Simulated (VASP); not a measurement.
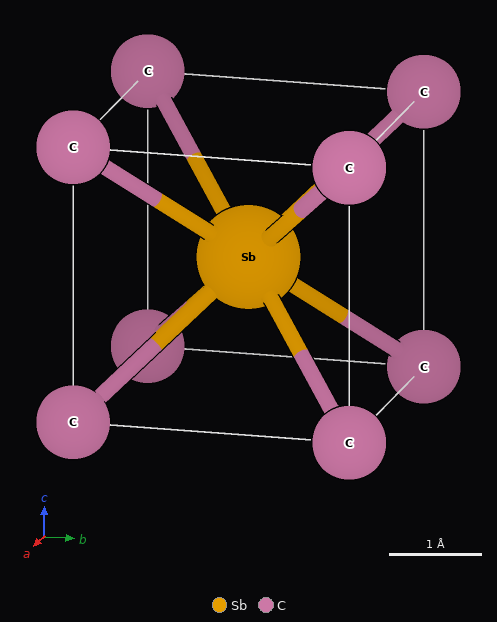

Fig. 1: The structure as given in the input (ball-and-stick view of the cell of the calculation, seen slightly off an axis). Near neighbours in the crystal (not all of them lie inside the picture): Sb has 8 C at 2.70 Å; C has 8 Sb at 2.70 Å.

## Run report: SbC, geometry relaxation (part 1 of 2)

SbC (Pm-3m, 2 atoms in the cell), computed with Kohn-Sham DFT of a periodic cell, PBEsol, VASP PAW PBE potentials, recommended, no spin polarisation (VASP 6.6.1).

The structure was built on a prototype by a generator; it need not be a known phase. It belongs to a series of runs on one base structure; here: pressure_gpa = 5.

**INCAR**
```
  ALGO = Normal
  EDIFF = 1E-6
  EDIFFG = -0.02
  ENCUT = 600
  GGA = PS
  IBRION = 2
  ISIF = 3
  ISMEAR = -1
  LASPH = True
  LCHARG = False
  LREAL = False
  LWAVE = False
  NELM = 100
  NSW = 40
  PREC = Accurate
  PSTRESS = 50
  SIGMA = 0.05
```

**KPOINTS**
```
k-points
0
Gamma
  9 9 9
```

**POSCAR**
```
SbC
1.0
    3.1146800000      0.0000000000      0.0000000000
    0.0000000000      3.1146800000      0.0000000000
    0.0000000000      0.0000000000      3.1146800000
Sb C
1 1
Direct
    0.5000000000      0.5000000000      0.5000000000
    0.0000000000      0.0000000000      0.0000000000
```

Launched with:
```bash
cat potpaw_PBE.64/Sb/POTCAR potpaw_PBE.64/C/POTCAR > POTCAR
mpirun -np 1 vasp_std > vasp.out
```

**OSZICAR**
```
N       E                     dE             d eps       ncg     rms          rms(c)
DAV:   1     0.253524670478E+02    0.25352E+02   -0.39328E+03   560   0.102E+03
DAV:   2    -0.959480491909E+01   -0.34947E+02   -0.34493E+02   936   0.123E+02
DAV:   3    -0.105126581520E+02   -0.91785E+00   -0.91025E+00   632   0.261E+01
DAV:   4    -0.105198463525E+02   -0.71882E-02   -0.71813E-02   760   0.249E+00
DAV:   5    -0.105198894741E+02   -0.43122E-04   -0.43122E-04   592   0.153E-01    0.451E+00
DAV:   6    -0.995466028971E+01    0.56523E+00   -0.51726E+00   640   0.110E+01    0.216E+00
DAV:   7    -0.993246027759E+01    0.22200E-01   -0.22823E-01   560   0.353E+00    0.946E-01
DAV:   8    -0.992592879806E+01    0.65315E-02   -0.27786E-02   616   0.144E+00    0.144E-01
DAV:   9    -0.992521139599E+01    0.71740E-03   -0.37313E-03   672   0.328E-01    0.536E-02
DAV:  10    -0.992521995759E+01   -0.85616E-05   -0.20440E-04   560   0.137E-01    0.164E-02
DAV:  11    -0.992521987397E+01    0.83618E-07   -0.22545E-06   560   0.132E-02
   1 F= -.89822459E+01 E0= -.89771045E+01  d E =-.898225E+01
       N       E                     dE             d eps       ncg     rms          rms(c)
DAV:   1    -0.100336746127E+02   -0.10845E+00   -0.81961E+00   624   0.243E+01    0.275E+00
DAV:   2    -0.991298326994E+01    0.12069E+00   -0.14540E-01   592   0.342E+00    0.132E+00
DAV:   3    -0.985844247301E+01    0.54541E-01   -0.59615E-02   592   0.175E+00    0.267E-01
DAV:   4    -0.985524487504E+01    0.31976E-02   -0.46344E-03   720   0.525E-01    0.209E-01
DAV:   5    -0.985510250994E+01    0.14237E-03   -0.83390E-05   560   0.937E-02    0.372E-02
DAV:   6    -0.985509580539E+01    0.67045E-05   -0.11123E-05   600   0.254E-02    0.146E-03
DAV:   7    -0.985509522975E+01    0.57564E-06   -0.28461E-07   328   0.580E-03
   2 F= -.90393670E+01 E0= -.90358240E+01  d E =-.571211E-01
       N       E                     dE             d eps       ncg     rms          rms(c)
DAV:   1    -0.995724373467E+01   -0.10215E+00   -0.10473E+00   632   0.832E+00    0.994E-01
DAV:   2    -0.994145784306E+01    0.15786E-01   -0.19888E-02   608   0.122E+00    0.483E-01
DAV:   3    -0.993441614820E+01    0.70417E-02   -0.80381E-03   568   0.629E-01    0.962E-02
DAV:   4    -0.993397839670E+01    0.43775E-03   -0.69135E-04   728   0.201E-01    0.666E-02
DAV:   5    -0.993395551019E+01    0.22887E-04   -0.83999E-06   568   0.303E-02    0.376E-03
DAV:   6    -0.993395513755E+01    0.37264E-06   -0.81846E-07   320   0.648E-03
   3 F= -.90730361E+01 E0= -.90682030E+01  d E =-.907902E-01
```

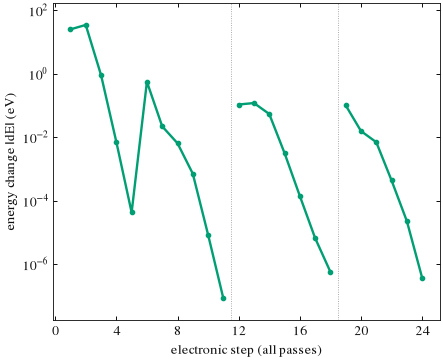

Fig. 2: Convergence of the self-consistent field: energy change |dE| against the electronic step. Each stretch between dotted lines is the SCF of one geometry step of a relaxation. The 3 ionic steps take 6 to 11 electronic steps each. The density is held fixed in the first few steps, and dE rises again when its update begins.

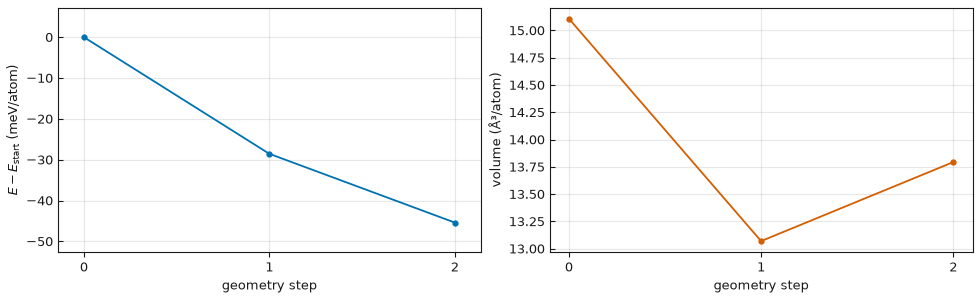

Fig. 3: Progress of the relaxation, step by step (steps are counted from 0).

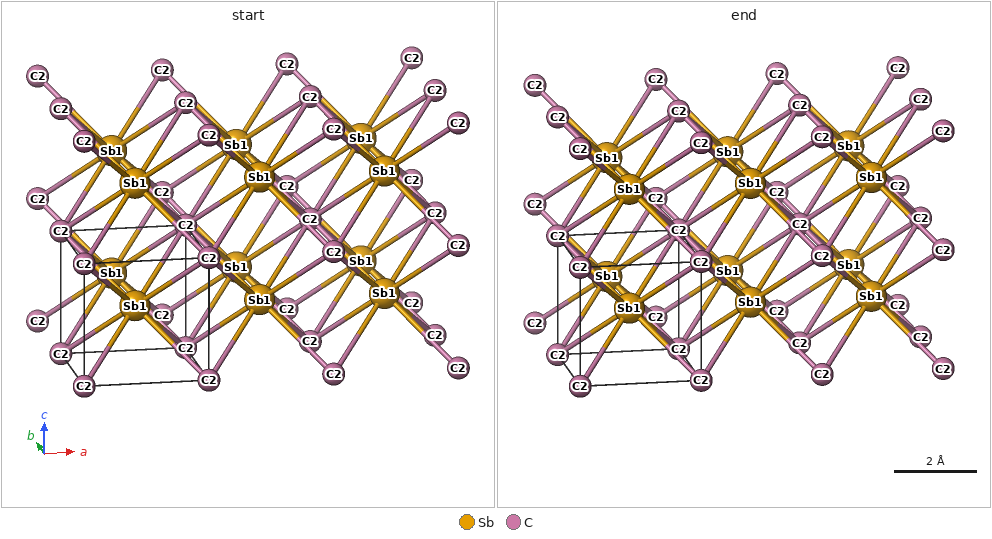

Fig. 4: Before (left) and after (right) the relaxation, at one scale (ball-and-stick view of the cell of the calculation, repeated 3 × 2 × 2, seen at an oblique angle). The energy falls by 45.4 meV per atom in 2 geometry steps. All forces vanish by symmetry, so only the cell relaxes. No atom moves by more than 0.005 Å relative to the cell. The drawn cell changes as follows: a = b = c 3.115 → 3.022 Å (−3.0 %); the volume changes by −8.7 %. Among the contacts that change: Sb1–C2 2.697 → 2.617 Å. The space group stays Pm-3m (No. 221). (Atoms are counted from 1 in the order of the input.)

**Parts of OUTCAR**
```
EDIFF = 1E-6
   EDIFFG = -0.02
   ENCUT = 600
   GGA = PS
   IBRION = 2
   ISIF = 3
   ISMEAR = -1
   LASPH = True
   LREAL = False
   NELM = 100
   NSW = 40
   PREC = Accurate
   PSTRESS = 50

 ion  position               nearest neighbor table
   1  0.500  0.500  0.500-   2 2.70   2 2.70   2 2.70   2 2.70   2 2.70   2 2.70   2 2.70   2 2.70

   2  0.000  0.000  0.000-   1 2.70   1 2.70   1 2.70   1 2.70   1 2.70   1 2.70   1 2.70   1 2.70

  LATTYP: Found a simple cubic cell.
 ALAT       =     3.1146800000

  Lattice vectors:

 A1 = (   3.1146800000,   0.0000000000,   0.0000000000)
 A2 = (   0.0000000000,   3.1146800000,   0.0000000000)
 A3 = (   0.0000000000,   0.0000000000,   3.1146800000)

Analysis of symmetry for initial positions (statically):
=====================================================================
 Subroutine PRICEL returns:
 Original cell was already a primitive cell.

 Routine SETGRP: Setting up the symmetry group for a
 simple cubic supercell.

 Subroutine GETGRP returns: Found 48 space group operations
 (whereof 48 operations were pure point group operations)
 out of a pool of 48 trial point group operations.

The static configuration has the point symmetry O_h .

Analysis of symmetry for dynamics (positions and initial velocities):
=====================================================================
 Subroutine PRICEL returns:
 Original cell was already a primitive cell.

 Routine SETGRP: Setting up the symmetry group for a
 simple cubic supercell.

 Subroutine GETGRP returns: Found 48 space group operations
 (whereof 48 operations were pure point group operations)
 out of a pool of 48 trial point group operations.

The dynamic configuration has the point symmetry O_h .

 Subroutine INISYM returns: Found 48 space group operations
 (whereof 48 operations are pure point group operations),
 and found     1 'primitive' translations

----------------------------------------------------------------------------------------

                                     Primitive cell

  volume of cell :      30.2162

  direct lattice vectors                    reciprocal lattice vectors
     3.114680000  0.000000000  0.000000000     0.321060269  0.000000000  0.000000000
     0.000000000  3.114680000  0.000000000     0.000000000  0.321060269  0.000000000
     0.000000000  0.000000000  3.114680000     0.000000000  0.000000000  0.321060269

  length of vectors
     3.114680000  3.114680000  3.114680000     0.321060269  0.321060269  0.321060269

  position of ions in fractional coordinates (direct lattice)
     0.500000000  0.500000000  0.500000000
     0.000000000  0.000000000  0.000000000

  ion indices of the primitive-cell ions
   primitive index   ion index
                 1           1
                 2           2

----------------------------------------------------------------------------------------

 KPOINTS: k-points

Automatic generation of k-mesh.
 Grid dimensions read from file:
 generate k-points for:    9    9    9

 Generating k-lattice:

  Cartesian coordinates                     Fractional coordinates (reciprocal lattice)
     0.035673363  0.000000000  0.000000000     0.111111111  0.000000000  0.000000000
     0.000000000  0.035673363  0.000000000     0.000000000  0.111111111  0.000000000
     0.000000000  0.000000000  0.035673363     0.000000000  0.000000000  0.111111111

  Length of vectors
     0.035673363  0.035673363  0.035673363

  Shift w.r.t. Gamma in fractional coordinates (k-lattice)
     0.000000000  0.000000000  0.000000000

 Subroutine IBZKPT returns following result:
 ===========================================

 Found     35 irreducible k-points:

 Following reciprocal coordinates:
            Coordinates               Weight
  0.000000  0.000000  0.000000      1.000000
  0.111111  0.000000  0.000000      6.000000
  0.222222  0.000000  0.000000      6.000000
  0.333333  0.000000  0.000000      6.000000
  0.444444  0.000000  0.000000      6.000000
  0.111111  0.111111  0.000000     12.000000
  0.222222  0.111111  0.000000     24.000000
  0.333333  0.111111  0.000000     24.000000
  0.444444  0.111111  0.000000     24.000000
  0.222222  0.222222  0.000000     12.000000
  0.333333  0.222222  0.000000     24.000000
  0.444444  0.222222  0.000000     24.000000
  0.333333  0.333333  0.000000     12.000000
  0.444444  0.333333  0.000000     24.000000
  0.444444  0.444444  0.000000     12.000000
  0.111111  0.111111  0.111111      8.000000
  0.222222  0.111111  0.111111     24.000000
  0.333333  0.111111  0.111111     24.000000
  0.444444  0.111111  0.111111     24.000000
  0.222222  0.222222  0.111111     24.000000
  0.333333  0.222222  0.111111     48.000000
  0.444444  0.222222  0.111111     48.000000
  0.333333  0.333333  0.111111     24.000000
  0.444444  0.333333  0.111111     48.000000
 [... further k-points ...]
   k-points           NKPTS =     35   k-points in BZ     NKDIM =     35   number of bands    NBANDS=      8
   number of dos      NEDOS =    301   number of ions     NIONS =      2
   total plane-waves  NPLWV =  21952
   dimension x,y,z NGX =    28 NGY =   28 NGZ =   28
   dimension x,y,z NGXF=    56 NGYF=   56 NGZF=   56
   ions per type =               1   1
   NGX,Y,Z   is equivalent  to a cutoff of  14.94, 14.94, 14.94 a.u.
   NGXF,Y,Z  is equivalent  to a cutoff of  29.89, 29.89, 29.89 a.u.
 SYSTEM =  unknown system
   PREC   = accura    normal or accurate (medium, high low for compatibility)
   ISTART =      0    job   : 0-new  1-cont  2-samecut
   ICHARG =      2    charge: 1-file 2-atom 10-const
   ISPIN  =      1    spin polarized calculation?
   LNONCOLLINEAR =      F non collinear calculations
   LSORBIT =      F    spin-orbit coupling
   LASPH  =      T    aspherical Exc in radial PAW
   ENCUT  =  600.0 eV  44.10 Ry    6.64 a.u.   6.22  6.22  6.22*2*pi/ulx,y,z
   NELM   =    100;   NELMIN=  2; NELMDL= -5     # of ELM steps
   EDIFF  = 0.1E-05   stopping-criterion for ELM
   LREAL  =      F    real-space projection
   EDIFFG = -.2E-01   stopping-criterion for IOM
   NSW    =     40    number of steps for IOM
   IBRION =      2    ionic relax: 0-MD 1-quasi-New 2-CG
   NFREE  =      1    steps in history (QN), initial steepest desc. (CG)
   ISIF   =      3    stress and relaxation
   ISYM   =      2    0-nonsym 1-usesym 2-fastsym
   POTIM  = 0.5000    time-step for ionic-motion
   TEBEG  =    0.0;   TEEND  =   0.0 temperature during run
   PSTRESS=   50.0 pullay stress
   NELECT =       9.0000    total number of electrons
   NUPDOWN=      -1.0000    fix difference up-down
   EMIN   =  10.00;   EMAX   =-10.00  energy-range for DOS
   EFERMI =   0.00;   METHOD = LEGACY
   ISMEAR =    -1;   SIGMA  =   0.05  broadening in eV -4-tet -1-fermi 0-gaus
   EFERMI_NEDOS =   21; number of points for ismear=-14 and -15
   IALGO  =     38    algorithm
   IMIX   =      4    mixing-type and parameters
     AMIX     =   0.40;   BMIX     =  1.00
     AMIX_MAG =   1.60;   BMIX_MAG =  1.00
  volume/ion in A,a.u.               =      15.11       101.95
  Fermi-wavevector in a.u.,A,eV,Ry     =   1.093307  2.066051 16.263326  1.195321
  Thomas-Fermi vector in A             =   2.229590
   LORBIT       =      0    0 simple, 1 ext, 2 COOP (PROOUT), +10 PAW based schemes
   GGA     = PS    functional components
   LHFCALC =     F    Hartree Fock is set to
   AEXX    =    0.0000 exact exchange contribution
   IVDW    =     0    specifies the selected vdW correction
   LEPSILON=     F    determine dielectric tensor
   LRPA    =     F    only Hartree local field effects (RPA)
 conjugate gradient relaxation of ions
 non-spin polarized calculation
  energy-cutoff  :      600.00
  volume of cell :       30.22
 maximum number of plane-waves:      1021
 NGX is ok and might be reduce to    28
   NGX = 13   NGY = 13   NGZ = 13

--------------------------------------- Ionic step        1  -------------------------------------------

 number of electron       9.0000000 magnetization

 Free energy of the ion-electron system (eV)
  ---------------------------------------------------
  ext. energy  EPLUGINS =         0.00000000
  ---------------------------------------------------
  free energy    TOTEN  =        -9.92521987 eV

  energy without entropy =       -9.91493717  energy(sigma->0) =       -9.92007852
```

Run time: the PBEsol cell relaxation behind this (2 atoms in its input) needed 10 s on one MPI rank of Intel Xeon 6975P-C (Granite Rapids). The host was shared with other jobs, which can slow a run.
